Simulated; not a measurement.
## What InF (model cell, started as NiAs type) distorts into

Which phase does InF (model cell, started as NiAs type) fall into along its unstable mode, and how much energy does it gain?

Calculated with an electronic-structure code; DFT LDA, scalar-relativistic, plane waves, PAW.

The structure was built from a prototype and need not be the compound's stable phase.

## (1) Starting point

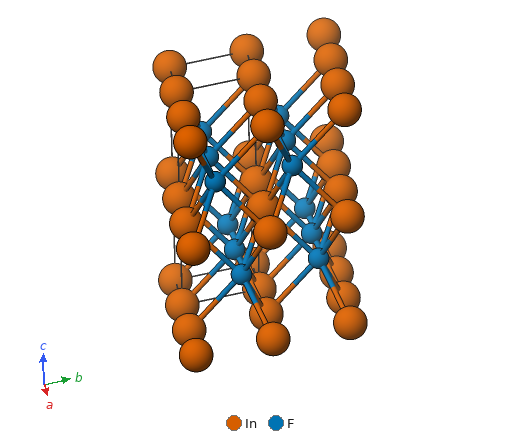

Start, viewed slightly off an axis; indium orange, fluorine blue. 3×2×1 cells are drawn. Bonds to atoms that aren't drawn are left out. Some periodic images of atoms are drawn too.

## (2) Phonons on a q mesh

The cell comes from relaxations at this level that are not shown. Stability and thermal properties need the whole zone. Linear response on a 3×3×2 q mesh gives force constants as far as a supercell of that size would.

input.yaml reads:

```yaml
crystal:
  lattice:
    - [3.1776817916, 0.0, 0.0]
    - [-1.5888408958, 2.7519531566, 0.0]
    - [0.0, 0.0, 7.5354644677]
  atoms:
    - { symbol: In, position: [0.0, 0.0, 0.0] }
    - { symbol: In, position: [0.0, 0.0, 0.5] }
    - { symbol: F, position: [0.3333333333, 0.6666666667, 0.25] }
    - { symbol: F, position: [0.6666666667, 0.3333333333, 0.75] }
kpoints:
  mp_grid: { grid: [15, 15, 6] }
hamiltonian:
  xc: lda
scf:
  occupations: { method: methfessel_paxton, width: 0.2 }
output:
  eigenvalues: true
phonons:
  method: dfpt
  qmesh: [3, 3, 2]
  temperatures: { t_max: 1000, t_step: 50 }
  qpath:
    path:
      - [[0.0, 0.0, 0.0], [0.5, 0.0, 0.0], [0.33333333, 0.33333333, 0.0], [0.0, 0.0, 0.0], [0.0, 0.0, 0.5], [0.5, 0.0, 0.5], [0.33333333, 0.33333333, 0.5], [0.0, 0.0, 0.5]]
      - [[0.5, 0.0, 0.5], [0.5, 0.0, 0.0]]
      - [[0.33333333, 0.33333333, 0.5], [0.33333333, 0.33333333, 0.0]]
    npoints: 10
```

Launch:

```bash
dft run input.yaml --threads 4 --pin off --max-ram 7168MiB --backend cpu --events-out ev --progress --plain --runs-dir out
```

Numbers of over 12 decimals in the logs are rounded to 6 here.

What it wrote:

```text
Warning: phonons: the dynamical matrix that this run interpolates holds no multipole term above the dipole-dipole one, and a site of this crystal is no centre of inversion, so its interpolated transverse optical and acoustic branches and sound speeds can stay off near Gamma, and the density of states and the thermodynamics with them. What a run solves at a wave vector of phonons.qpoints, Gamma apart, where the deck admits one, is free of this, and under fd what a larger phonons.supercell samples
Engine: dft, aarch64-unknown-linux-gnu
Pseudopotentials: kind: paw
Pseudopotential: In, paw, valence charge 13, recommended cutoff 420 eV (normal), In.paw
Pseudopotential: F, paw, valence charge 7, recommended cutoff 420 eV (normal), F.paw
Functional definition: SPW92
  exchange = slater_x
  correlation = pw_c
Crystal: 4 atoms, lattice volume = 65.896 Å³
Basis set: ecut = 420 eV, 1321 PW (Γ), exchange–correlation on 48×48×108 points (8 copies of the dense FFT grid, shifted against one another)
Bands: 24, of which v1, the nominal top of the filled ones, is band 20 counted from 1 (19 counted from 0)
Symmetry: 24 space group operations
k-points: 108 of 1350
Non-local potential: In, projectors of the file, l = 0: 2, l = 1: 2, l = 2: 2, l = 3: 2
Non-local potential: F, projectors of the file, l = 0: 2, l = 1: 2, l = 2: 1
PAW form: soft (Blöchl's): semilocal exchange-correlation on the pseudo side does not see the compensation charge
PAW frozen core: In, regenerated for the run's functional, and the local potential with it (the file was generated under x = pbe(κ = 0.804, μ = 0.219515), c = pbe(β = 0.066725))
PAW frozen core: F, regenerated for the run's functional, and the local potential with it (the file was generated under x = pbe(κ = 0.804, μ = 0.219515), c = pbe(β = 0.066725))
PAW one-centre angular grid: In, 590 points (default); XC on 64 Gauss nodes
PAW one-centre angular grid: F, 110 points (default); XC on 64 Gauss nodes
Initial density: superposition of atomic densities (neutral atoms: chi_scale 0, normalization atom), corrected by the library's trained network
Initial wavefunctions: pseudopotential atomic-orbital guess
Functional: x = slater, c = lda
SCF iter   1: F=—  HF=-12502.161393 eV  |F-HF|=—  |Δ(HF+E_count)|=         —  Δρ=2.22e-2  dr2=2.48e-1  ethr=1.77e-3  ⟨swp⟩=5.2  Hψ=10714  notcnv=0
preconditioner: auto → LDOS  [metal: Δε(μ)=0.065 eV  Ē_g=15.131 eV  σ=0.200 eV  W_gap=0.27  n_scr=24 (ndim 8)  ℏωp=28.9 eV  f_vac=0.013  D(μ)=0.35/eV (n_scr^D=2)  β→1.0]
SCF iter   2: F=—  HF=-12502.201671 eV  |F-HF|=—  |Δ(HF+E_count)|=   4.03e-2  S|Δr|=    0.00e0  Δρ=3.04e-2  dr2=3.74e-1  ethr=6.20e-4  ⟨swp⟩=2.0  Hψ=6045  notcnv=0
preconditioner: auto → Kerker (q_TF=auto, 2.510 Å⁻¹)  [metal: Δε(μ)=0.103 eV  Ē_g=15.462 eV  σ=0.200 eV  W_gap=0.40  n_scr=24 (ndim 8)  ℏωp=28.9 eV  f_vac=0.007  D(μ)=0.27/eV (n_scr^D=2)  β→0.5]
SCF iter   3: F=—  HF=-12502.101622 eV  |F-HF|=—  |Δ(HF+E_count)|=   1.00e-1  S|Δr|=    0.00e0  Δρ=6.35e-3  dr2=1.33e-2  ethr=6.20e-4  ⟨swp⟩=2.0  Hψ=4998  notcnv=0
SCF iter   4: F=—  HF=-12502.097748 eV  |F-HF|=—  |Δ(HF+E_count)|=   3.87e-3  S|Δr|=    0.00e0  Δρ=4.81e-4  dr2=2.39e-4  ethr=3.31e-5  ⟨swp⟩=2.0  Hψ=5347  notcnv=0
SCF iter   5: F=—  HF=-12502.097682 eV  |F-HF|=—  |Δ(HF+E_count)|=   6.62e-5  S|Δr|=    0.00e0  Δρ=1.40e-4  dr2=1.58e-5  ethr=5.97e-7  ⟨swp⟩=2.0  Hψ=3209  notcnv=0
SCF iter   6: F=—  HF=-12502.097677 eV  |F-HF|=—  |Δ(HF+E_count)|=   5.18e-6  S|Δr|=    0.00e0  Δρ=4.21e-5  dr2=2.40e-6  ethr=3.96e-8  ⟨swp⟩=2.5  Hψ=4818  notcnv=0
SCF iter   7: F=—  HF=-12502.097676 eV  |F-HF|=—  |Δ(HF+E_count)|=   1.04e-6  S|Δr|=    0.00e0  Δρ=1.66e-5  dr2=2.60e-7  ethr=5.99e-9  ⟨swp⟩=2.1  Hψ=4521  notcnv=0
SCF iter   8: F=—  HF=-12502.097676 eV  |F-HF|=—  |Δ(HF+E_count)|=   4.65e-8  S|Δr|=    0.00e0  Δρ=4.52e-6  dr2=1.87e-8  ethr=6.51e-10  ⟨swp⟩=3.0  Hψ=5069  notcnv=0
SCF iter   9: F=—  HF=-12502.097676 eV  |F-HF|=—  |Δ(HF+E_count)|=   4.47e-9  S|Δr|=    0.00e0  Δρ=8.49e-7  dr2=4.45e-10  ethr=4.69e-11  ⟨swp⟩=2.0  Hψ=4382  notcnv=0
SCF iter  10: F=—  HF=-12502.097676 eV  |F-HF|=—  |Δ(HF+E_count)|=  2.00e-11  S|Δr|=    0.00e0  Δρ=2.12e-7  dr2=2.84e-11  ethr=1.11e-12  ⟨swp⟩=2.5  Hψ=4108  notcnv=0
SCF iter  11: F=-12502.097676 eV  HF=-12502.097676 eV  |F-HF|=5.46e-12  |Δ(HF+E_count)|=  3.64e-12  S|Δr|=    0.00e0  Δρ=4.33e-8  dr2=1.62e-12  ethr=1.00e-12  ⟨swp⟩=5.2  Hψ=10410  notcnv=0
SCF 1 converged in 11 iterations: F = -12502.097676 eV  dr2 = 1.62e-12
  greatest PAW one-centre occupation: 0.985 electrons in one spin orbital (limit 2), on the In atom at site 1 (counted from 0), in its partial waves of l = 2
Initial density: read from a saved state, or passed on in memory by an earlier SCF of this step, an earlier step, the calling program or the single point that the run made first
iter 1 solved again at ethr=8.69e-9 eV; its pass at ethr=3.10e-3 eV (dr2=3.48e-6 eV) is discarded
SCF iter   1: F=—  HF=-12502.097676 eV  |F-HF|=—  |Δ(HF+E_count)|=         —  Δρ=1.34e-7  dr2=9.65e-12  ethr=8.69e-9  ⟨swp⟩=3.9  Hψ=19138  notcnv=0
eigensolver tolerance schedule: the retry pair's looser diagonalisation over-reported the residual by 360230.65 of it (diagonalisation noise at an unbounded share of the residual, at the tolerance the schedule requests for it); recorded, not acted on — ethr = c·dr2/N_el stays at c = 1.0e-1
preconditioner: auto → Kerker (q_TF=auto, 2.510 Å⁻¹)  [metal: Δε(μ)=0.053 eV  Ē_g=15.281 eV  σ=0.200 eV  W_gap=0.21  n_scr=24 (ndim 8)  ℏωp=28.9 eV  f_vac=0.009  D(μ)=0.31/eV (n_scr^D=2)]
SCF iter   2: F=-12502.097676 eV  HF=-12502.097676 eV  |F-HF|=1.46e-11  |Δ(HF+E_count)|=  7.19e-10  S|Δr|=    0.00e0  Δρ=1.40e-7  dr2=9.77e-12  ethr=1.00e-12  ⟨swp⟩=6.4  Hψ=11320  notcnv=0
SCF 2 converged in 2 iterations: F = -12502.097676 eV  dr2 = 9.77e-12
phonons: the bands overlap, so this run is a metal and interpolates without the dipole-dipole term. If the crystal is really an insulator or semiconductor, its LO-TO splitting is missing
NSCF: frozen V_eff on 108 k-points
NSCF: frozen V_eff on 368 k-points
DFPT response loops at q = (0, 0, 0) (fractional): preconditioner auto → Kerker (q_TF=auto, 2.510 Å⁻¹) (partly filled bands, converged f_vac=0.009); β = 1.00, the filter's whole step (`scf.mixing.beta` (0.50) is not read by the response loops under this deck's `scf.mixing.preconditioner`; to damp them name `kerker` or `kerker_dos`, under which they read `scf.mixing.beta`, and type it under 1.00, their step now; both keys bind the ground state too); Broyden in place of MSR1
NSCF: frozen V_eff on 736 k-points
DFPT response loops at q = (0, 0, -0.5) (fractional): mixed as the last ones told, above
NSCF: frozen V_eff on 1440 k-points
DFPT response loops at q = (0, 0.333333, 0) (fractional): mixed as the last ones told, above
NSCF: frozen V_eff on 1440 k-points
DFPT response loops at q = (0, 0.333333, -0.5) (fractional): mixed as the last ones told, above
NSCF: frozen V_eff on 1380 k-points
DFPT response loops at q = (0.333333, 0.333333, 0) (fractional): mixed as the last ones told, above
NSCF: frozen V_eff on 1380 k-points
DFPT response loops at q = (0.333333, 0.333333, -0.5) (fractional): mixed as the last ones told, above
SCF converged after 11 iterations
Stability not checked: this state was not tested for a lower state beside it, because cold or Methfessel-Paxton smearing, or corrected tetrahedra, fill the levels in a way that the test cannot read (fill_not_monotonic; see scf.lower_state_search)
Free energy (F): -12502.097676 eV
Harris-Foulkes:  -12502.097676 eV  (|F-HF|=5.46e-12)
Internal energy: -12502.097871 eV  (E = F + TS)
E sigma→0 (E₀):  -12502.097725 eV
Entropy (-TS):   0.000195 eV (0.049 meV/atom)
Fermi energy:    8.863653 eV
--- Per-component energies (eV) ---
  E_band       = -92.028436
  E_kinetic    = 892.377997
  E_local      = -3065.363353  (includes V_loc(G=0)·N_el)
  E_nonlocal   = 890.750700
  E_hartree    = 1161.909877
  E_xc         = -584.735463
  E_vxc        = -405.725513  (∫ρ·V_xc dr)
  E_paw        = -8397.858787  (= ΣΔE_a)
  E_vpaw       = -727.892057  (= ΣTr[D̂ρ^β])
  E_aug_tail   = 0.004097  (compensation charges beyond the density's cutoff)
  E_ewald      = -3399.978514
  E_core_change = 0.795576  (= ΣΔE_core)
  E_smearing   = 0.000195  (= −TS)
  E_closure    = 0.000000  (closes the sum)
  Σ components = -12502.097676   (vs F -12502.097676, Δ=0.00e0)
--- Band table (eV; the first three rows and the last of 108) ---
  k-point 0: bands = [... 16 lower, 4.7332, 4.8391, 4.8391, 7.2733, 9.6422, 14.8483, 17.3978, 20.0009]
  k-point 1: bands = [... 16 lower, 4.7405, 4.8328, 4.8328, 6.8937, 10.0598, 14.2398, 18.0798, 20.0516]
  k-point 2: bands = [... 16 lower, 4.7601, 4.8133, 4.8133, 6.1220, 10.9490, 13.1402, 19.3845, 20.1992]
  k-point 107: bands = [... 16 lower, 4.0940, 4.0940, 8.8092, 8.8092, 9.9718, 9.9718, 11.3754, 11.3754]
--- Phonons (Γ-DFPT): 4 representative perturbations + reference (Σ response iterations 12) ---
  ASR residual: 3.260e-5 → 0.000e0 eV/Å²; symmetrization residual: 5.326e-6 eV/Å²
  ASR residual per site (eV/Å²): 3.26e-5 3.26e-5 9.21e-6 9.21e-6
  Γ frequencies (cm⁻¹): -96.85 -71.42 -71.42 -33.62 -33.62 0.00 0.00 0.00 39.18 39.18 156.23 208.73
--- Phonons (arbitrary-q DFPT): 6 irreducible q on the 3×3×2 mesh ---
  q = [0.0000, 0.0000, 0.0000] (star 1, of the zone-centre solve; hermiticity 1.96e-6, symmetrization 1.62e-12): -96.85 -71.42 -71.42 -33.62 -33.62 -0.00 0.00 0.00 39.18 39.18 156.23 208.73
  q = [0.0000, 0.0000, -0.5000] (star 1, 4 solved perturbations in 878 linear systems a pass and spin channel, the states on 368 of 1350 k-point pairs; hermiticity 1.22e-6, symmetrization 1.78e-11): -52.89 -52.89 -52.89 -52.89 -2.35 -2.35 -2.35 -2.35 106.83 106.83 205.33 205.33
  q = [0.0000, 0.3333, 0.0000] (star 6, 6 solved perturbations in 3600 linear systems a pass and spin channel, the states on 720 of 1350 k-point pairs; hermiticity 8.63e-7, symmetrization 1.28e-11): -70.92 -56.99 -39.55 19.25 39.62 44.44 114.34 118.18 122.97 130.20 152.69 185.23
  q = [0.0000, 0.3333, -0.5000] (star 6, 6 solved perturbations in 3600 linear systems a pass and spin channel, the states on 720 of 1350 k-point pairs; hermiticity 9.51e-7, symmetrization 1.04e-11): -56.61 -56.61 36.83 36.83 74.92 74.92 76.86 76.86 137.11 137.11 165.22 165.22
  q = [0.3333, 0.3333, 0.0000] (star 2, 4 solved perturbations in 1600 linear systems a pass and spin channel, the states on 690 of 1350 k-point pairs; hermiticity 8.44e-7, symmetrization 4.41e-7): -108.27 -74.85 73.08 73.08 107.84 110.16 110.16 137.98 137.98 141.10 141.10 163.22
  q = [0.3333, 0.3333, -0.5000] (star 2, 4 solved perturbations in 1600 linear systems a pass and spin channel, the states on 690 of 1350 k-point pairs; hermiticity 1.46e-6, symmetrization 4.13e-7): -79.29 -79.29 36.84 36.84 109.53 109.53 110.02 110.02 126.61 126.61 174.56 174.56
  sum rule: each row above includes the acoustic sum rule's correction from the zone centre's row sums; it moved no ω² by more than (0.36 cm⁻¹)²
  mesh force constants: q→R imaginary residual 0.00e0; ASR residual 3.260e-5 → 0.000e0 eV/Å²; symmetrization residual 2.220e-15 eV/Å²
  interpolated dispersion: 93 rows × 12 modes
  density of states and harmonic sums: on the 24×24×8 q-mesh, interpolated from the force constants of a 3×3×2 supercell (no non-analytic term)
  largest difference from the sums on the solved wave vectors: F 1.10e-1 eV, S 1.47e-4 and C_V 3.72e-5 eV/K
  zero-point energy: 0.059900 eV/cell   skipped modes (ω ≤ 0): 818, of them read as no rigid motion or as one in doubt: 815 (2.570e0 modes/cell left out, lowest -108.27 cm⁻¹)   left out of the sums: 2.14e-1 of the cell's modes: C_V's classical limit lies that fraction below 3 k_B per atom; for a crystal, a wire or a layer, F and S can be off by more, and a phonons.interpolated_qmesh denser along its periods is the remedy for the sampling
```

It took 8 min on 4 threads of Arm Neoverse V2, shared host; peak memory 3 GiB; 31 min of CPU time.

Numbers from this step:

```
volume per atom                                         : 16.47 Å³
gap on the k-mesh                                       : 0 eV
sum-rule residual before enforcement                    : 3.26e-5 eV/Å²
lowest frequency on the path                            : -108.3 cm⁻¹
point group                                             : 6/mmm
highest frequency on the path or at a solved wavevector : 225.2 cm⁻¹
highest optical mode at the zone centre (no LO-TO term) : 208.7 cm⁻¹
lowest optical zone-centre mode                         : -96.85 cm⁻¹
lowest mode on the q mesh (acoustic modes at Γ apart)   : -108.3 cm⁻¹
```

Frequencies (cm⁻¹) solved at each irreducible wavevector; negative means imaginary. Frequencies by wavevector, by row:

| q in reciprocal lattice units | star | mode 1 | mode 2 | mode 3 | mode 4 | mode 10 | mode 11 | mode 12 |
| --- | --- | --- | --- | --- | --- | --- | --- | --- |
| 0 0 0 | 1 | -96.8 | -71.4 | -71.4 | -33.6 | 39.2 | 156.2 | 208.7 |
| 0 0 -0.5 | 1 | -52.9 | -52.9 | -52.9 | -52.9 | 106.8 | 205.3 | 205.3 |
| 0 0.3333 0 | 6 | -70.9 | -57 | -39.5 | 19.2 | 130.2 | 152.7 | 185.2 |
| 0 0.3333 -0.5 | 6 | -56.6 | -56.6 | 36.8 | 36.8 | 137.1 | 165.2 | 165.2 |
| 0.3333 0.3333 0 | 2 | -108.3 | -74.8 | 73.1 | 73.1 | 141.1 | 141.1 | 163.2 |
| 0.3333 0.3333 -0.5 | 2 | -79.3 | -79.3 | 36.8 | 36.8 | 126.6 | 174.6 | 174.6 |

Interpolated from a 3×3×2 q mesh. Phonon branches along the path, in cm⁻¹:

| point | branch 1 | branch 2 | branch 3 | branch 4 | branch 9 | branch 10 | branch 11 | branch 12 |
| --- | --- | --- | --- | --- | --- | --- | --- | --- |
| Γ | -97 | -71 | -71 | -34 | 39 | 39 | 156 | 209 |
| M | -93 | -71 | -64 | -62 | 139 | 150 | 172 | 206 |
| K | -108 | -75 | 73 | 73 | 138 | 141 | 141 | 163 |
| Γ | -97 | -71 | -71 | -34 | 39 | 39 | 156 | 209 |
| A | -53 | -53 | -53 | -53 | 107 | 107 | 205 | 205 |
| L | -69 | -69 | 41 | 41 | 150 | 150 | 164 | 164 |
| H | -79 | -79 | 37 | 37 | 127 | 127 | 175 | 175 |
| A | -53 | -53 | -53 | -53 | 107 | 107 | 205 | 205 |
| jump to L | -69 | -69 | 41 | 41 | 150 | 150 | 164 | 164 |
| M | -93 | -71 | -64 | -62 | 139 | 150 | 172 | 206 |
| jump to H | -79 | -79 | 37 | 37 | 127 | 127 | 175 | 175 |
| K | -108 | -75 | 73 | 73 | 138 | 141 | 141 | 163 |

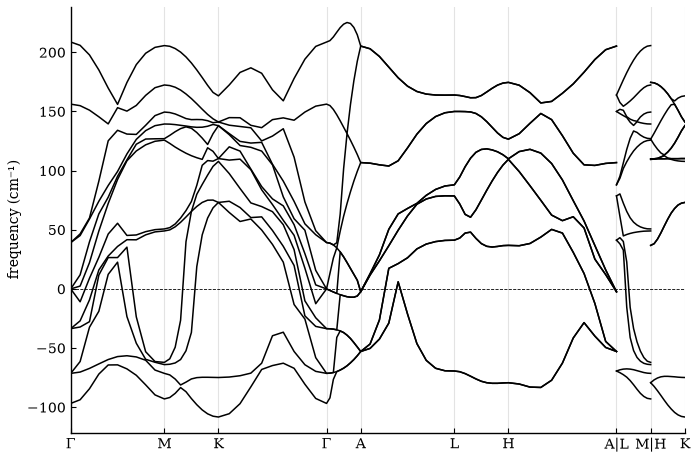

Phonon branches along the path.

Symmetry leaves 6 wavevectors to solve. The lowest mode among them, the acoustic zeros apart, lies at q = (0.333, 0.333, 0) and is imaginary, 108.3i cm⁻¹, so the energy falls along it.

## (3) The mode frozen in, largest atomic shift 0 Å

The mode followed lies at q = (0.333, 0.333, 0) with frequency 108.3i cm⁻¹, the softest among the wavevectors solved. At small amplitude the distorted cell has space group no. 176 by a symmetry search on the positions. The undistorted cell that holds it gives the zero of energy on the same k mesh.

System of this step: InF (model cell, started as NiAs type). The structure is hexagonal, space group P6_3/mmc (No. 194). Conventional cell: a = 3.178 Å, b = 3.178 Å, c = 7.535 Å, α = 90.00°, β = 90.00°, γ = 120.00°. Nearest to In lie 6 F at 2.63 Å. Nearest to F lie 6 In at 2.63 Å. Farther neighbours and most contacts between anions are not listed.

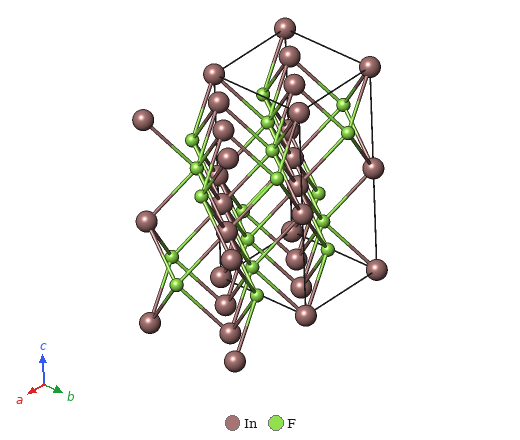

The cell of this step (indium brown, fluorine green). 2×1×1 cells are drawn. Some periodic images of atoms are drawn too.

input.yaml reads:

```yaml
crystal:
  lattice:
    - [-4.7665226873, -2.7519531566, 0.0]
    - [-4.7665226873, 2.7519531566, 0.0]
    - [0.0, 0.0, -7.5354644677]
  atoms:
    - { symbol: In, position: [0.3333333333, 0.3333333333, 0.0] }
    - { symbol: In, position: [1.0, 0.0, 0.0] }
    - { symbol: In, position: [0.6666666667, 0.6666666667, 0.0] }
    - { symbol: In, position: [0.3333333333, 0.3333333333, 0.5] }
    - { symbol: In, position: [1.0, 0.0, 0.5] }
    - { symbol: In, position: [0.6666666667, 0.6666666667, 0.5] }
    - { symbol: F, position: [0.3333333333, 1.0, 0.75] }
    - { symbol: F, position: [0.0, 0.6666666667, 0.75] }
    - { symbol: F, position: [0.6666666667, 0.3333333333, 0.75] }
    - { symbol: F, position: [0.3333333333, 0.6666666667, 0.25] }
    - { symbol: F, position: [0.0, 0.3333333333, 0.25] }
    - { symbol: F, position: [0.6666666667, 0.0, 0.25] }
kpoints:
  mp_grid: { grid: [9, 9, 6] }
hamiltonian:
  xc: lda
scf:
  occupations: { method: methfessel_paxton, width: 0.2 }
output:
  forces: true
  stress: true
  eigenvalues: true
```

What it wrote:

```text
[...]
Crystal: 12 atoms, lattice volume = 197.689 Å³
Basis set: ecut = 420 eV, 3931 PW (Γ)
Bands: 72, of which v1, the nominal top of the filled ones, is band 60 counted from 1 (59 counted from 0)
Symmetry: 72 space group operations
[...]
k-points: 48 of 486
[...]
k-point 0: bands = [... 56 lower, 8.1346, 8.1346, 9.3859, 9.3859, 9.6410, 10.4382, 10.4382, 10.4382, ... 6 higher]
  k-point 1: bands = [... 56 lower, 8.2314, 8.2314, 9.3138, 9.3138, 10.0585, 10.2791, 10.2791, 10.2791, ... 6 higher]
  k-point 2: bands = [... 56 lower, 8.4849, 8.4849, 9.1083, 9.1083, 10.0611, 10.0611, 10.0611, 10.0611, ... 6 higher]
  k-point 47: bands = [... 56 lower, 6.6594, 6.6594, 6.6594, 6.6594, 12.0321, 12.0321, 12.0321, 12.0321, ... 6 higher]
[key lines of the parts left out:]
SCF converged after 7 iterations
Free energy (F): -37506.303730 eV
Fermi energy:    8.837694 eV
P = ⅓ Tr σ = -0.0756 GPa (-0.756 kbar)
```

Wall time 8.4 s (4 threads); peak memory 0.9 GiB.

Numbers from this step:

- pressure: -0.07562 GPa
- energy from the undistorted cell: 0 meV/atom

The run ends at a pressure of -0.08 GPa.

## (4) The mode frozen in, largest atomic shift 0.32 Å

The atoms are moved along the unstable eigenvector, the largest shift by 0.32 Å, with the cell fixed.

input.yaml reads:

```yaml
crystal:
  lattice:
    - [-4.7665226873, -2.7519531566, 0.0]
    - [-4.7665226873, 2.7519531566, 0.0]
    - [0.0, 0.0, -7.5354644677]
  atoms:
    - { symbol: In, position: [0.3333333333, 0.3333333333, -3.32e-08] }
    - { symbol: In, position: [1.0, -1.234e-07, 0.0204779249] }
    - { symbol: In, position: [0.6666666667, 0.6666667901, -0.0204786345] }
    - { symbol: In, position: [0.3333333333, 0.3333333333, 0.5000000332] }
    - { symbol: In, position: [1.0, -1.234e-07, 0.4795220751] }
    - { symbol: In, position: [0.6666666667, 0.6666667901, 0.5204786345] }
    - { symbol: F, position: [0.4004682283, 0.9664326342, 0.75] }
    - { symbol: F, position: [-0.0335661481, 0.6330986501, 0.75] }
    - { symbol: F, position: [0.6331003552, 0.400467498, 0.75] }
    - { symbol: F, position: [0.2661984384, 0.7002341959, 0.25] }
    - { symbol: F, position: [0.0335661481, 0.2661991687, 0.25] }
    - { symbol: F, position: [0.7002329782, 0.0335678531, 0.25] }
kpoints:
  mp_grid: { grid: [9, 9, 6] }
hamiltonian:
  xc: lda
scf:
  occupations: { method: methfessel_paxton, width: 0.2 }
output:
  forces: true
  stress: true
  eigenvalues: true
  write_density: true
  write_potential: true
  elf: true
  volumetric_format: npy
```

What it wrote:

```text
[...]
k-point 0: bands = [... 56 lower, 8.2028, 8.6788, 8.9947, 9.2057, 10.1888, 10.3437, 10.3437, 10.5747, ... 8 higher]
  k-point 1: bands = [... 56 lower, 8.2415, 8.6629, 9.0553, 9.2143, 10.2465, 10.2465, 10.4139, 10.4139, ... 8 higher]
  k-point 2: bands = [... 56 lower, 8.3645, 8.6086, 9.1368, 9.2215, 10.1037, 10.1037, 10.1868, 10.1868, ... 8 higher]
  k-point 59: bands = [... 56 lower, 6.5513, 6.5513, 6.9256, 6.9256, 11.8277, 11.8277, 12.0777, 12.0777, ... 8 higher]
[key lines of the parts left out:]
SCF converged after 8 iterations
Free energy (F): -37506.543643 eV
Fermi energy:    8.813512 eV
P = ⅓ Tr σ = 2.8186 GPa (28.186 kbar)
```

Run time: 19 s. Hardware: 4 threads; peak memory 0.97 GiB.

This step gave:

```yaml
pressure: 2.819 GPa
energy_from_the_undistorted_cell: -19.96 meV/atom
```

The energy, extrapolated to zero smearing, is -19.96 meV/atom against the undistorted cell.

The run ends at a pressure of 2.82 GPa, with forces up to 0.28 eV/Å.

(Part 1 of 3 ends here.)

[Logs are printed without paths, hosts, clocks, repeated set-up lines and the standing remarks that a program may print on its own settings, such as how far it seeks lower states.]

[Hosts, paths, dates, database ids (printed as entryN), source tags and the programs' standing remarks are cut or masked in the printed files.]
